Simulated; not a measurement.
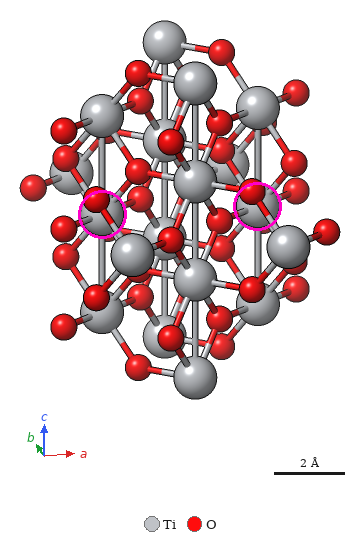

Perfect TiO2. A ball-and-stick model of the atoms within 5.3 Å of one point, seen slightly off an axis.

Computed with DFT, PBEsol, PAW, plane waves. (plane-wave cutoff 420 eV; k-point mesh 1 × 1 × 1; mesh shifted by (0.25, 0.25, 0.25); collinear spin) Fermi-Dirac smearing of 0.01 eV. The axes drawn are those of the host's conventional cell.

Two titanium atoms are replaced by copper, the two sites 4.6 Å apart at the ringed places, in charge state 0. The supercell has 72 sites, and the atoms are relaxed at the host's cell.

How do the neighbours respond?

One site: in the host the Ti atom has 6 O at 1.94 to 1.98 Å; the Cu atom ends with 6 O at 1.92 to 2.00 Å. The other site: in the host the Ti atom has 6 O at 1.94 to 1.98 Å; the Cu atom ends with 6 O at 1.92 to 2.00 Å. Of the host's atoms, a titanium atom moves furthest from its site, by 0.04 Å. The cell's net moment is 2.00 μB.

The relaxed defect, seen from the same direction:

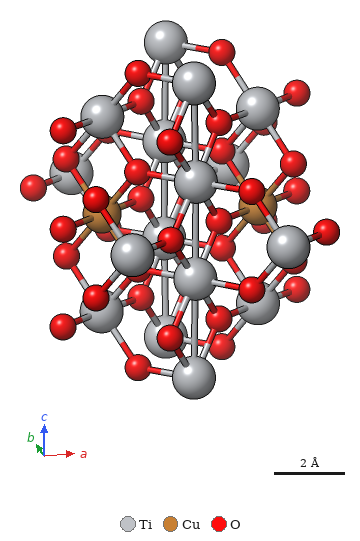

Timing: the PBEsol relaxation behind this (72 atoms in its input) took 7.4 s of wall time on one NVIDIA GB200 GPU, with 8 threads of Arm Neoverse V2. The machine was shared with other jobs. The program was a development build.
